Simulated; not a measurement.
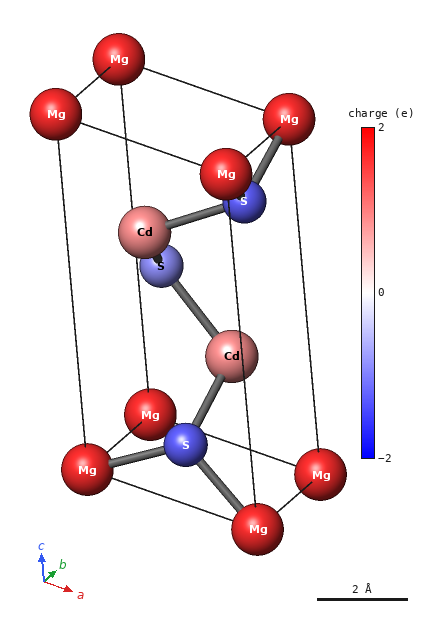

The crystal in a ball-and-stick representation, seen slightly off an axis. The edges of the cell (the run's own, in a reduced setting) are marked. The atoms of this MgCd2S3 cell are coloured by their Bader charge.

Calculation details: DFT PBE, scalar-relativistic, plane waves, PAW; an energy cutoff of 420 eV, k-points about 0.21 Å⁻¹ apart, Gaussian smearing of 0.02 eV, no spin polarisation.

Q: Which way does the charge move?

A: Most positive: Mg; most negative: S. Charges: about Mg +1.6 e; Cd +0.9 e; S -1.2 to -0.9 e.

Starting structure: a structure type filled with these elements by a generator (whether the compound takes this form wasn't checked). Earlier steps of the study, as a rule a relaxation of our own, may have changed the cell and positions, so they can lie some per cent off the listed ones. It went into a calculation with the program.

A run of the PBE single point behind this (6 atoms in its input) took 6.5 min of wall time on one thread of Intel Xeon Platinum 8259CL (Skylake/Cascade Lake), with a peak memory of 1.4 GiB. The host was shared, and the program was a development build.
